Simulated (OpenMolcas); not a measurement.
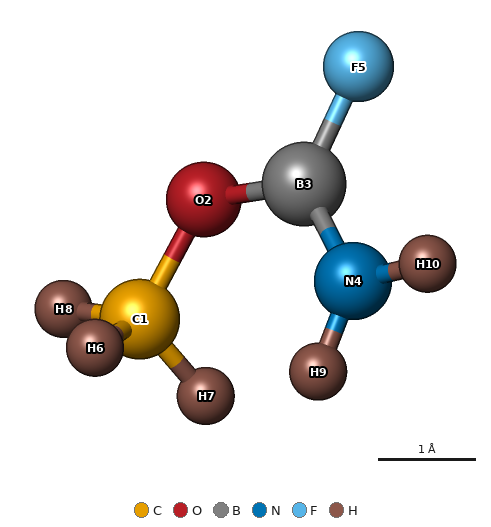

**Figure 1.** The structure (ball-and-stick view, seen at a tilt; atoms are numbered from 1 in the order of the input). Bond lengths as drawn: B–F 1.34 Å, B–N 1.40 Å, B–O 1.36 Å, C–H 1.09 to 1.10 Å, C–O 1.41 Å and H–N 1.00 Å.

**CH5BFNO: excited-state calculation (part 1 of 3)**

System: CH5BFNO.
Method: MC-PDFT (tBLYP)/6-31G (OpenMolcas 26.06).

The geometry comes from this level: PBE0-D4/def2-TZVP.

### The input
```
&GATEWAY
 Coord
 struct.xyz
 Basis
 6-31G
 Group
 NoSym

&SEWARD

&RASSCF
 FileOrb
 $CurrDir/step2.RasOrb
 Spin
 1
 Nactel
 4 0 0
 Inactive
 18
 Ras2
 4
 CIRoot
 3 3 1
 OrbListing
 Few
 CMSI

&MCPDFT
 KSDFT
 T:BLYP
 MSPDFT
```

### File struct.xyz
```
10

C     -1.333500     0.263000    -0.477800
O     -0.091800     0.111300    -1.118500
B      1.035100    -0.141800    -0.402100
N      1.089100    -0.275300     0.995100
F      2.166400    -0.269400    -1.105200
H     -1.324800     1.107400     0.220800
H     -1.619300    -0.645300     0.064900
H     -2.085400     0.457300    -1.242600
H      0.293200    -0.194900     1.599400
H      1.953900    -0.463200     1.468800
```

Machine: 1 thread of AMD EPYC (Zen 3), 192 GiB of memory available, shared host.

Launch command:
```bash
export MOLCAS_MEM=1860
pymolcas step8.input > step8.log
```

### Log
```
--- Start Module: gateway ---

                                              &GATEWAY

                       available to each process: 1.9 GB of memory, 1 thread

++    Symmetry information:
      ---------------------

                    Character Table for C1

                             E
                    a        1  x, y, xy, Rz, z, xz, Ry, yz, Rx, I
--

++    Basis set information:
      ----------------------

      Basis set label: C.6-31G.........

      Electronic valence basis set:
      ------------------
      Associated Effective Charge   6.000000 au
      Associated Actual Charge      6.000000 au
      Nuclear Model: Point charge

      Shell  nPrim  nBasis  Cartesian Spherical Contaminant
         s      10       3        X
         p       4       2        X

      Basis set label: O.6-31G.........

      Electronic valence basis set:
      ------------------
      Associated Effective Charge   8.000000 au
      Associated Actual Charge      8.000000 au
      Nuclear Model: Point charge

      Shell  nPrim  nBasis  Cartesian Spherical Contaminant
         s      10       3        X
         p       4       2        X

      Basis set label: B.6-31G.........

      Electronic valence basis set:
      ------------------
      Associated Effective Charge   5.000000 au
      Associated Actual Charge      5.000000 au
      Nuclear Model: Point charge

      Shell  nPrim  nBasis  Cartesian Spherical Contaminant
         s      10       3        X
         p       4       2        X

      Basis set label: N.6-31G.........

      Electronic valence basis set:
      ------------------
      Associated Effective Charge   7.000000 au
      Associated Actual Charge      7.000000 au
      Nuclear Model: Point charge

      Shell  nPrim  nBasis  Cartesian Spherical Contaminant
         s      10       3        X
         p       4       2        X

      Basis set label: F.6-31G.........

      Electronic valence basis set:
      ------------------
      Associated Effective Charge   9.000000 au
      Associated Actual Charge      9.000000 au
      Nuclear Model: Point charge

      Shell  nPrim  nBasis  Cartesian Spherical Contaminant
         s      10       3        X
         p       4       2        X

      Basis set label: H.6-31G.........

      Electronic valence basis set:
      ------------------
      Associated Effective Charge   1.000000 au
      Associated Actual Charge      1.000000 au
      Nuclear Model: Point charge

      Shell  nPrim  nBasis  Cartesian Spherical Contaminant
         s       4       2        X
--

++    Molecular structure info:
      -------------------------

                    ************************************************
                    **** Cartesian Coordinates / bohr, angstrom ****
                    ************************************************

     Center  Label                x              y              z                     x              y              z
        1      C1              -2.519950       0.496998      -0.902911             -1.333500       0.263000      -0.477800
        2      O2              -0.173477       0.210327      -2.113659             -0.091800       0.111300      -1.118500
        3      B3               1.956056      -0.267963      -0.759859              1.035100      -0.141800      -0.402100
        4      N4               2.058101      -0.520242       1.880466              1.089100      -0.275300       0.995100
        5      F5               4.093903      -0.509092      -2.088525              2.166400      -0.269400      -1.105200
        6      H6              -2.503509       2.092683       0.417252             -1.324800       1.107400       0.220800
        7      H7              -3.060034      -1.219440       0.122643             -1.619300      -0.645300       0.064900
        8      H8              -3.940835       0.864172      -2.348174             -2.085400       0.457300      -1.242600
        9      H9               0.554068      -0.368308       3.022428              0.293200      -0.194900       1.599400
       10      H10              3.692336      -0.875321       2.775630              1.953900      -0.463200       1.468800

                    ***************************************
                    *    InterNuclear Distances / bohr    *
                    ***************************************

               1 C1            2 O2            3 B3            4 N4            5 F5            6 H6
    1 C1       0.000000
    2 O2       2.655942        0.000000
    3 B3       4.543155        2.568354        0.000000
    4 N4       5.453486        4.633217        2.654313        0.000000
    5 F5       6.794184        4.327669        2.528614        4.460662        0.000000
    6 H6       2.071065        3.921457        5.181308        5.456799        7.521569        0.000000
    7 H7       2.071138        3.921414        5.181242        5.456567        7.521480        3.371450
    8 H8       2.059737        3.830861        6.211102        7.468951        8.155383        3.350033
    9 H9       5.060299        5.219533        4.035013        1.894538        6.218689        4.710859
   10 H10      7.348974        6.326791        3.985377        1.896872        4.894424        7.263573

               7 H7            8 H8            9 H9           10 H10
    7 H7       0.000000
    8 H8       3.349953        0.000000
    9 H9       4.711147        7.111014        0.000000
   10 H10      7.263005        9.356521        3.188526        0.000000

                    *******************************************
                    *    InterNuclear Distances / angstrom    *
                    *******************************************

               1 C1            2 O2            3 B3            4 N4            5 F5            6 H6
    1 C1       0.000000
    2 O2       1.405464        0.000000
    3 B3       2.404134        1.359114        0.000000
    4 N4       2.885861        2.451793        1.404602        0.000000
    5 F5       3.595328        2.290104        1.338085        2.360481        0.000000
    6 H6       1.095960        2.075145        2.741830        2.887614        3.980243        0.000000
    7 H7       1.095999        2.075123        2.741795        2.887491        3.980196        1.784094
    8 H8       1.089966        2.027204        3.286774        3.952399        4.315643        1.772761
    9 H9       2.677795        2.762058        2.135237        1.002546        3.290789        2.492879
   10 H10      3.888909        3.347993        2.108971        1.003781        2.590018        3.843717

               7 H7            8 H8            9 H9           10 H10
    7 H7       0.000000
    8 H8       1.772719        0.000000
    9 H9       2.493032        3.762986        0.000000
   10 H10      3.843417        4.951258        1.687295        0.000000

                    **************************************
                    *    Valence Bond Angles / degree    *
                    **************************************
                          Atom centers                 Phi
                      2 O2       1 C1       6 H6       111.51
                      2 O2       1 C1       7 H7       111.51
                      2 O2       1 C1       8 H8       107.99
                      6 H6       1 C1       7 H7       108.96
                      6 H6       1 C1       8 H8       108.38
                      7 H7       1 C1       8 H8       108.38
                      1 C1       2 O2       3 B3       120.82
                      2 O2       3 B3       4 N4       125.02
                      2 O2       3 B3       5 F5       116.22
                      4 N4       3 B3       5 F5       118.76
                      3 B3       4 N4       9 H9       124.16
                      3 B3       4 N4      10 H10      121.36
                      9 H9       4 N4      10 H10      114.49

           ***************************************************************
           *              Valence Dihedral Angles / degree               *
           ***************************************************************
                    Atom centers                       Phi1     Phi2     Theta
           3 B3       2 O2       1 C1       6 H6        120.82   111.51    61.03
           3 B3       2 O2       1 C1       7 H7        120.82   111.51   -61.03
           3 B3       2 O2       1 C1       8 H8        120.82   107.99  -180.00
           1 C1       2 O2       3 B3       4 N4        120.82   125.02     0.01
           1 C1       2 O2       3 B3       5 F5        120.82   116.22   180.00
           2 O2       3 B3       4 N4       9 H9        125.02   124.16    -0.04
           2 O2       3 B3       4 N4      10 H10       125.02   121.36   179.97
           5 F5       3 B3       4 N4       9 H9        118.76   124.16   179.97
           5 F5       3 B3       4 N4      10 H10       118.76   121.36    -0.02
--

            Nuclear Potential Energy            174.45825548 au

--- Stop Module: gateway /rc=_RC_ALL_IS_WELL_ ---

--- Start Module: seward ---

                                              &SEWARD

                       available to each process: 1.9 GB of memory, 1 thread

               SEWARD will generate:
                  Multipole Moment integrals up to order  2
                  Kinetic Energy integrals
                  Nuclear Attraction integrals (point charge)
                  One-Electron Hamiltonian integrals
                  Velocity integrals
                  Orbital angular momentum around (  1.1658  -0.1308  -0.8091 )
                  Velocity quadrupole around (  1.1658  -0.1308  -0.8091 )
                  Two-Electron Repulsion integrals

                   Integrals are discarded if absolute value <: 1.00E-14
                   Integral cutoff threshold is set to       <: 1.00E-16

            Nuclear Potential Energy            174.45825548 au

      Basis set specifications :
      Symmetry species         a
      Basis functions           55

--- Stop Module: seward /rc=_RC_ALL_IS_WELL_ ---
--- Module seward spent 1 second ---

--- Start Module: rasscf ---

                                              &RASSCF

                       available to each process: 1.9 GB of memory, 1 thread

      Header of the ONEINT file:
      --------------------------

      OrdInt status: non-squared

      Cartesian coordinates in angstrom:
      -----------------------------------------------------
      No.  Label        X            Y            Z
      -----------------------------------------------------
       1   C1        -1.33350000   0.26300000  -0.47780000
       2   O2        -0.09180000   0.11130000  -1.11850000
       3   B3         1.03510000  -0.14180000  -0.40210000
       4   N4         1.08910000  -0.27530000   0.99510000
       5   F5         2.16640000  -0.26940000  -1.10520000
       6   H6        -1.32480000   1.10740000   0.22080000
       7   H7        -1.61930000  -0.64530000   0.06490000
       8   H8        -2.08540000   0.45730000  -1.24260000
       9   H9         0.29320000  -0.19490000   1.59940000
      10   H10        1.95390000  -0.46320000   1.46880000
      -----------------------------------------------------
      Nuclear repulsion energy =  174.45825548

++    Wave function specifications:
      -----------------------------

      Number of closed shell electrons          36
      Number of electrons in active shells       4
      Max number of holes in RAS1 space          0
      Max nr of electrons in RAS3 space          0
      Number of inactive orbitals               18
      Number of active orbitals                  4
      Number of secondary orbitals              33
      Spin quantum number                      0.0
      State symmetry                             1
--

++    Orbital specifications:
      -----------------------

      Symmetry species                           1
                                                 a
      Frozen orbitals                            0
      Inactive orbitals                         18
      Active orbitals                            4
      RAS1 orbitals                              0
      RAS2 orbitals                              4
      RAS3 orbitals                              0
      Secondary orbitals                        33
      Deleted orbitals                           0
      Number of basis functions                 55
--

++    CI expansion specifications:
      ----------------------------

      Number of CSFs                            20
      Number of spin combinations               21
      Number of determinants                    36
      Number of root(s) required                 3
      Root chosen for geometry opt.              3
      CI roots used                              1     2     3
      weights                                0.333 0.333 0.333
      highest root included in the CI            3
      max. size of the explicit Hamiltonian     20
--

++    Optimization specifications:
      ----------------------------

      RASSCF algorithm: Conventional
      Maximum number of macro iterations       200
      Maximum number of SX iterations          100
      Threshold for RASSCF energy            1.000E-08
      Threshold for max MO rotation          1.000E-01
      Threshold for max BLB element          1.000E-04
      Level shift parameter                  5.000E-01
      Make Quasi-Newton update
--

      The MO-coefficients are taken from the file:
      step2.RasOrb
      Title: RASSCF average (pseudo-natural) orbitals

      Total molecular charge    0.00

      ************************************************************************************************************************
      *                                            Wave function control section                                             *
      ************************************************************************************************************************

                                         RASSCF iterations: Energy and convergence statistics
                                         ----------------------------------------------------

          iter iter root      energy       change     param      element    value   shift minimum  type update hh:mm:ss
 Nr of preliminary CI iterations:   1
        1   1    3    0  -294.01717754    0.00E+00  -5.52E-05   14  22 1  5.82E-06   0.26   0.00    SX    NO    0:00:00
        2   1    3    0  -294.01717755   -7.25E-10   3.15E-05   15  28 1 -2.46E-06   0.26   0.00    SX    NO    0:00:00
        3   1    3    0  -294.01717755   -2.58E-10   1.91E-05   18  29 1 -2.09E-06   0.26   0.00    SX    NO    0:00:00
        4   1    3    0  -294.01717755   -1.40E-10   1.27E-05   22  27 1 -1.28E-06   0.26   0.00    SX    NO    0:00:00
      Convergence after  4 iterations
        5   1    3    0  -294.01717755   -6.46E-11   1.27E-05   22  27 1 -9.54E-07   0.26   0.00    SX    NO    0:00:00

    CMS INTERMEDIATE-STATE OPTIMIZATION
     START MATRIX          XMS INTERMEDIATE STATES
     OPT ALGO                               NEWTON
     Q_a-a THRESHOLD                      1.00E-08
     GRAD  THRESHOLD                      1.00E-10
     MAX CYCLES                                100
     MIN CYCLES                                  5
 =======================================================================
      Cycle       Q_a-a        Difference  # Pos.     Largest    Step
                                           Hessian    Gradient   Scaled
 -----------------------------------------------------------------------
         0      9.51228169     0.00E+000      0     0.0000E+000   1.0
         1      9.46717332    -4.51E-002      1     2.2927E-001   1.0
         2      9.47382610     6.65E-003      1     6.3490E-002   1.0
         3      9.50121915     2.74E-002      1     1.2362E-001   1.0
         4      9.57509589     7.39E-002      1     2.1607E-001   1.0
         5      9.58167703     6.58E-003      0     1.0808E-001   1.0
         6      9.58172596     4.89E-005      0     9.5584E-003   1.0
         7      9.58172596     1.53E-011      0     5.3469E-006   1.0
         8      9.58172596     0.00E+000      0     8.0480E-015   1.0
    CONVERGENCE REACHED
 =======================================================================

 =======================================================================

           Do_Rotate.txt is found in scratch directory.
           Following properties are for CMS intermediate states.
```

The OpenMolcas run behind this (10 atoms in its input) needed 5.7 s (wall time) on one thread of AMD EPYC 7R43 (Zen 3). The machine was shared with other jobs, which can slow a run.
